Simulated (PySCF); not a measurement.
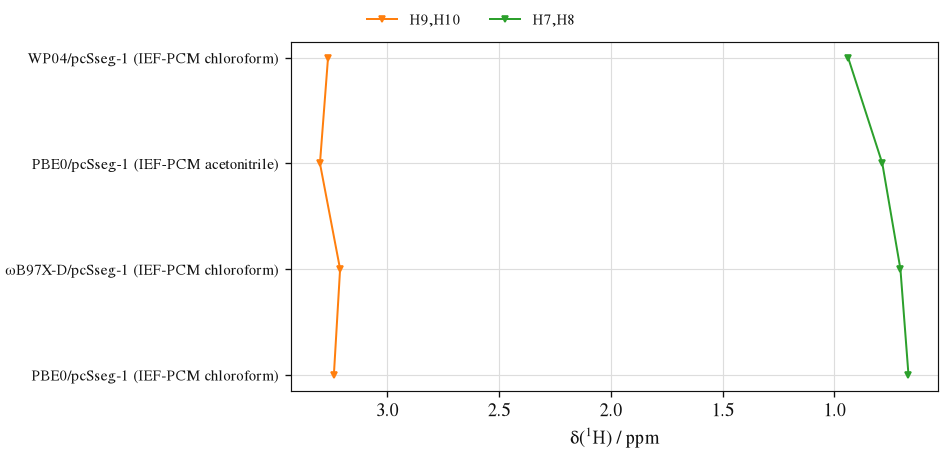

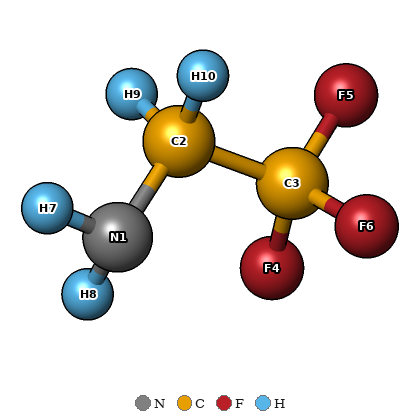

GIAO ¹H shifts of C₂H₄F₃N, SMILES NCC(F)(F)F at several levels, one geometry, PySCF 2.14.0, at a PBE0-D3(BJ)/def2-SVP geometry (no frequency check); values of one conformer, averaged over nuclei that symmetry, rotation about single bonds or inversion at nitrogen exchange, these motions taken as fast; each against TMS at the same level. Protons on N, O or S are those of the isolated molecule, without hydrogen bonds to neighbours or exchange.

Which of the plotted signals depends most on the level, and by how much?

That of H7 and H8: from 0.67 ppm (PBE0/pcSseg-1 (IEF-PCM chloroform)) to 0.94 ppm (WP04/pcSseg-1 (IEF-PCM chloroform)), a spread of 0.27 ppm. The steadiest, H9 and H10, moves by 0.09 ppm.

Do all levels give the signals in the same order?

Yes, the order of the signals is the same at every level.

Cost: 4 timed runs behind this (inputs of 10 atoms) took 14 to 19 s of wall time each, on one thread of AMD EPYC 7571. Among them: WP04/pcSseg-1 NMR shielding, 15 s; PBE0/pcSseg-1 NMR shielding (2 runs), 14 to 17 s each. This isn't a like-for-like benchmark. The hosts were shared, so the times are rough.
